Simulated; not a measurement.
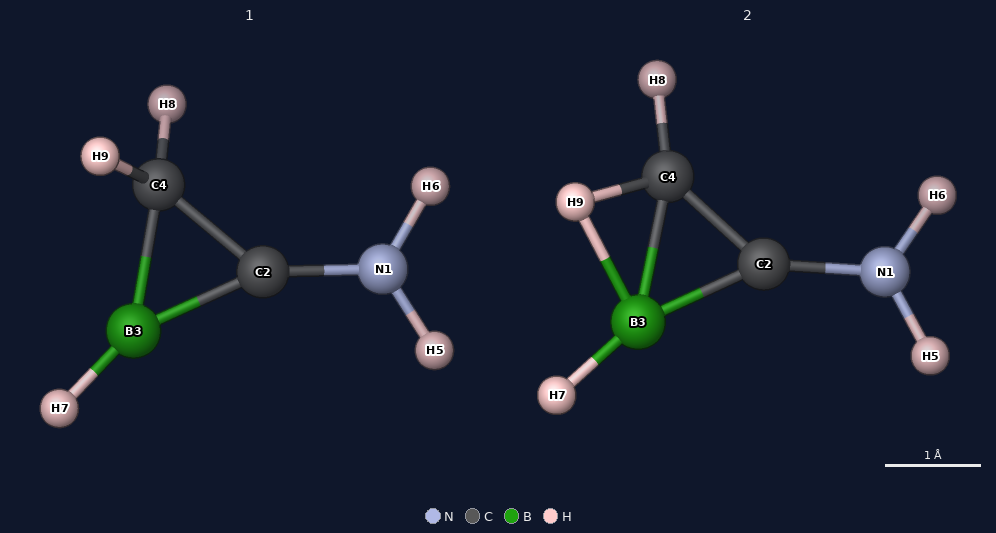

Two geometries of C2H5BN (charge +1), drawn at one scale. One is the start of a relaxation, the other its converged end. The picture is a ball-and-stick view, seen face on.

Method: RKS PBE0-D4/def2-TZVP. Set-up: force threshold 0.005 eV/Å; at most 200 steps.

> Which one is relaxed?

Structure 2 is the relaxed one. The largest move after the best rigid fit is that of H9, 0.64 Å. Largest moves by element: H 0.64 Å, B 0.16 Å, C 0.15 Å, N 0.06 Å. Among the contacts that change: B3–H9 2.005 → 1.449 Å, C2–C4 1.438 → 1.376 Å, C4–H9 1.096 → 1.150 Å, C2–B3 1.497 → 1.462 Å. Among the angles between lasting bonds that change: B3–C4–H9 96.2° → 61.3°, C2–C4–H8 120.5° → 138.0°, B3–C4–H8 146.7° → 161.0°. After 12 accepted moves (13 points after the start) the energy has fallen by 20.9 kJ/mol. Largest force component: 0.58 eV/Å at the start, 0.0042 eV/Å at the end. The line search rejected the trial step at point 9 of the run. The run took 37 s on 2 threads of Arm Neoverse V2 (shared host).
